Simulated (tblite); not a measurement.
# Polarizability calculation of CH4Cl2OSi

The run: polarizability calculation of CH4Cl2OSi, SMILES CO[SiH](Cl)Cl. Method and program: GFN1-xTB, R-SCC (tblite 0.8.0).

The geometry comes from this level: PBE0-D4/def2-TZVP.

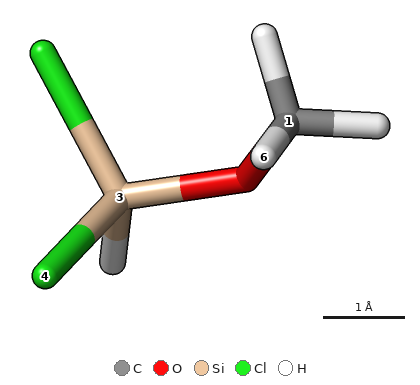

Fig. 1: The structure (stick view, seen at a tilt; atoms are numbered from 1 in the order of the input). Bond lengths as drawn: Cl–Si 2.04 Å, C–H 1.09 Å, C–O 1.42 Å, H–Si 1.47 Å and O–Si 1.61 Å.

### Results in brief

| quantity | value |
| --- | --- |
| outcome | converged |
| total energy | −19.542826 hartree |
| basis functions | 43 |
| largest force | 1.302 eV/Å |
| HOMO | −12.43 eV |
| LUMO | −4.20 eV |
| dipole moment | 1.79 D |
| hardware | 1 thread of Intel Xeon @ 2.70GHz, 189 GiB of memory available, shared host |
| peak memory | 0.067 GiB |

### Input (xtb_job.py)
```python
# GFN1-xTB finite-field polarizability
import json
import numpy as np
from tblite.interface import Calculator
from tblite.library import ffi
from tblite.interface import symbols_to_numbers

symbols = list(map(str, np.loadtxt("geom.xyz", skiprows=2, usecols=0, dtype=str, ndmin=1)))
numbers = np.array(symbols_to_numbers(symbols))
positions = np.loadtxt("geom.xyz", skiprows=2, usecols=(1, 2, 3), ndmin=2) / 0.52917721

def dipole(field):
    calc = Calculator("GFN1-xTB", numbers, positions, charge=0, uhf=0)
    calc.set("verbosity", 0)
    calc.set("accuracy", 0.01)
    calc.add("electric-field", ffi.new("double[3]", list(field)))
    return calc.singlepoint()

F = 0.001  # field step, atomic units
sp = dipole([0.0, 0.0, 0.0])
alpha = np.array([(dipole(F * v).get('dipole') - dipole(-F * v).get('dipole')) / (2 * F) for v in np.eye(3)])
print(f"E = {sp.get('energy'):.8f} Eh")
print("polarizability tensor (bohr^3)")
for row in alpha:
    print("".join(f"{v:12.4f}" for v in row))
w = np.linalg.eigvalsh((alpha + alpha.T) / 2)
print("principal values", np.round(w, 3), " isotropic %.3f" % w.mean())
out = {k: np.asarray(sp.get(k)).tolist() for k in ("energy", "gradient", "charges", "dipole", "orbital-energies", "orbital-occupations")}
out.update(symbols=symbols, positions=(positions * 0.529177210903).tolist(), alpha=alpha.tolist())
json.dump(out, open("results.json", "w"))
```

### File geom.xyz
```
9

C     -0.671600    -0.122100     1.219400
O      0.526100     0.260100     0.569600
Si     0.827700     0.188800    -1.013600
Cl     0.661700    -1.729600    -1.698600
Cl    -0.507100     1.329400    -2.059900
H     -0.892200    -1.178100     1.041200
H     -0.533900     0.037400     2.288500
H     -1.512800     0.484300     0.872800
H      2.190600     0.683500    -1.236700
```

Command:
```bash
python xtb_job.py
```

### Log
```
E = -19.54282613 Eh
polarizability tensor (bohr^3)
     63.9467     -4.9943      1.6829
     -4.9942     75.5302     -0.6110
      1.6828     -0.6109     66.9571
principal values [61.729 67.191 77.515]  isotropic 68.811
```

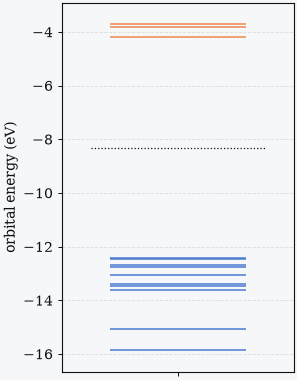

Fig. 2: Orbital energies near the frontier; the dotted line parts filled from empty levels, and levels within 0.02 eV of each other stand side by side. Highest filled −12.43 eV, lowest empty −4.20 eV, 8.23 eV apart.

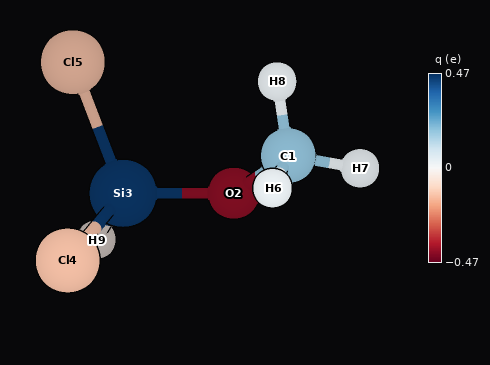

Fig. 3: Mulliken charges, as the colour of each atom (ball-and-stick view, seen at a tilt; atoms are numbered from 1 in the order of the input). By element: C +0.18, O −0.41, Si +0.45, Cl −0.13 and H −0.04 to +0.03 e.

The tblite run behind this (9 atoms in its input) took 0.26 s (wall time) on one thread of Intel Xeon at 2.7 GHz. The machine was shared with other jobs, which can slow a run.
